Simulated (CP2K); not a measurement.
# CH4OSSi (SMILES C1O[SiH2]S1) at GFN2-xTB

Aim: the vertical ionisation energy of CH4OSSi at GFN2-xTB, from 2 runs. 

The results are computed with CP2K 2026.2.

5 further runs of the same task are left out: 3 that didn't finish, 2 set aside as unsound or not needed.

## (1) The molecule

The species is CH4OSSi (8 atoms), meant as a singlet with charge 0. SMILES: `C1O[SiH2]S1`. Geometry: relaxed at GFN2-xTB.

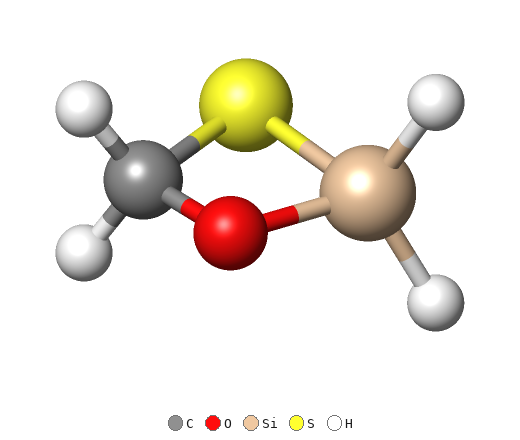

The structure, seen from a chosen angle (carbon grey, oxygen red, silicon light orange, sulfur yellow, hydrogen white).

## (2) The energy at GFN2-xTB

Input file run.inp:

```
&GLOBAL
  PROJECT_NAME run
  RUN_TYPE ENERGY
  PRINT_LEVEL MEDIUM
&END GLOBAL

&FORCE_EVAL
  METHOD QUICKSTEP
  &DFT
    &QS
      METHOD XTB
      EPS_DEFAULT 1.0E-10
      &XTB
        GFN_TYPE TBLITE
        &TBLITE
          METHOD GFN2
        &END TBLITE
        CHECK_ATOMIC_CHARGES F
      &END XTB
    &END QS
    &POISSON
      PERIODIC NONE
      POISSON_SOLVER ANALYTIC
    &END POISSON
    &SCF
      SCF_GUESS ATOMIC
      EPS_SCF 1.0E-06
      MAX_SCF 150
      ADDED_MOS 4
      &DIAGONALIZATION
        ALGORITHM STANDARD
      &END DIAGONALIZATION
      &MIXING
        METHOD DIRECT_P_MIXING
        ALPHA 0.4
      &END MIXING
      &SMEAR ON
        METHOD FERMI_DIRAC
        ELECTRONIC_TEMPERATURE [K] 300
      &END SMEAR
    &END SCF
    &PRINT
      &MOMENTS
        PERIODIC F
        REFERENCE COM
        MAX_MOMENT 1
      &END MOMENTS
      &MO ON
        ENERGIES T
        OCCUPATION_NUMBERS T
        NDIGITS 6
        &EACH
          QS_SCF 0
        &END EACH
        ADD_LAST NUMERIC
      &END MO
      &HIRSHFELD OFF
      &END HIRSHFELD
    &END PRINT
  &END DFT
  &SUBSYS
    &CELL
      ABC 11.2 11.9 10.4
      PERIODIC NONE
    &END CELL
    &COORD
      UNIT bohr
      C     -0.7902268     2.0228762    -0.3492403
      O      0.6098902     0.8310827     1.5477046
      Si     0.8697276    -2.0756752     0.4640034
      S     -1.2928939    -0.5226793    -2.6215226
      H      0.2779598     3.5652329    -1.2012611
      H     -2.5865059     2.7200151     0.3815357
      H      3.4555154    -2.6825229    -0.2138792
      H     -0.5434663    -3.8583294     1.9926784
    &END COORD
    &TOPOLOGY
      &CENTER_COORDINATES
      &END CENTER_COORDINATES
    &END TOPOLOGY
  &END SUBSYS
&END FORCE_EVAL
```

Run with:

```console
OMP_NUM_THREADS=1 cp2k.psmp -i run.inp > run.out 2>&1
```

Output:

```text
CP2K| version string:                                       CP2K version 2026.2
[...]
 GLOBAL| Method name                                                        CP2K
[...]
 GLOBAL| Run type                                                         ENERGY
[...]
                             - Atoms:                                          8
[...]
                             - Spherical basis functions:                     30
[...]
 Number of electrons:                                                         24
[...]
  *** SCF run converged in    19 steps ***
[...]
  Fermi energy:                                                -0.27427874930285
[...]
 TB_DIPOLE| Moment [Debye]          0.96728992      -1.40610422       1.00023302
 TB_DIPOLE| Derivative [a.u.]       0.00000000       0.00000000       0.00000000
[...]
 ENERGY| Total FORCE_EVAL ( QS ) energy [hartree]            -13.275065158854487
[...]
```

Run time: 0.48 s. Hardware: 1 thread of Arm Neoverse N1, shared host; peak memory 0.14 GiB.

## (3) The doublet cation

Input file run.inp:

```
&GLOBAL
 PROJECT_NAME run
 RUN_TYPE ENERGY
 PRINT_LEVEL MEDIUM
&END GLOBAL

&FORCE_EVAL
 METHOD QUICKSTEP
 &DFT
  CHARGE 1
  MULTIPLICITY 2
  UKS T
  &QS
   METHOD XTB
   EPS_DEFAULT 1.0E-10
   &XTB
    GFN_TYPE TBLITE
    &TBLITE
     METHOD GFN2
    &END TBLITE
    CHECK_ATOMIC_CHARGES F
   &END XTB
  &END QS
  &POISSON
   PERIODIC NONE
   POISSON_SOLVER ANALYTIC
  &END POISSON
  &SCF
   SCF_GUESS ATOMIC
   EPS_SCF 1.0E-06
   MAX_SCF 150
   ADDED_MOS 2
   &DIAGONALIZATION
    ALGORITHM STANDARD
   &END DIAGONALIZATION
   &MIXING
    METHOD DIRECT_P_MIXING
    ALPHA 0.4
   &END MIXING
  &END SCF
  &PRINT
   &MOMENTS
    PERIODIC F
    REFERENCE COM
    MAX_MOMENT 1
   &END MOMENTS
   &MO ON
    ENERGIES T
    OCCUPATION_NUMBERS T
    NDIGITS 6
    &EACH
     QS_SCF 0
    &END EACH
    ADD_LAST NUMERIC
   &END MO
   &HIRSHFELD OFF
   &END HIRSHFELD
  &END PRINT
 &END DFT
 &SUBSYS
  &CELL
   ABC [angstrom] 11.2 11.9 10.4
   PERIODIC NONE
  &END CELL
  &COORD
   UNIT bohr
   C     -0.7902268     2.0228762    -0.3492403
   O      0.6098902     0.8310827     1.5477046
   Si     0.8697276    -2.0756752     0.4640034
   S     -1.2928939    -0.5226793    -2.6215226
   H      0.2779598     3.5652329    -1.2012611
   H     -2.5865059     2.7200151     0.3815357
   H      3.4555154    -2.6825229    -0.2138792
   H     -0.5434663    -3.8583294     1.9926784
  &END COORD
  &TOPOLOGY
   &CENTER_COORDINATES
   &END CENTER_COORDINATES
  &END TOPOLOGY
 &END SUBSYS
&END FORCE_EVAL
```

Run with:

```console
OMP_NUM_THREADS=1 cp2k.psmp -i run.inp > run.out 2>&1
```

Output:

```text
CP2K| version string:                                       CP2K version 2026.2
[...]
 GLOBAL| Method name                                                        CP2K
[...]
 GLOBAL| Run type                                                         ENERGY
[...]
                             - Atoms:                                          8
[...]
                             - Spherical basis functions:                     30
[...]
 Number of electrons:                                                         12
[...]
  *** SCF run converged in    21 steps ***
[...]
  Fermi energy:                                                -0.61501614655755
[...]
 TB_DIPOLE| Moment [Debye]          0.24561091      -1.46524428      -0.33754704
 TB_DIPOLE| Derivative [a.u.]       0.00000000       0.00000000       0.00000000
[...]
 ENERGY| Total FORCE_EVAL ( QS ) energy [hartree]            -12.780679422763166
[...]
```

It took 0.55 s on 1 thread of Arm Neoverse N1, shared host; peak memory 0.14 GiB.

## (4) What came out

Level: GFN2-xTB.

```
                                                  quantity         value
                             singlet CH4OSSi: total energy  -13.27507 Eh
singlet CH4OSSi: dipole moment (from atomic charges alone)        1.98 D
                              singlet CH4OSSi: HOMO energy     -10.24 eV
                              singlet CH4OSSi: LUMO energy      -6.57 eV
                            singlet CH4OSSi: HOMO–LUMO gap       3.67 eV
                              doublet cation: total energy  -12.78068 Eh
        doublet cation: HOMO energy (highest over α and β)     -16.96 eV
         doublet cation: LUMO energy (lowest over α and β)     -16.51 eV
        vertical ionisation energy (to the doublet cation)     13.453 eV
```

Removing an electron at fixed nuclei costs 13.45 eV (310 kcal/mol). No empirical shift is applied, and without it xTB methods put this difference several eV too high. The dipole (singlet CH4OSSi) comes from point charges on the atoms alone, without atomic dipoles, so it is partial.
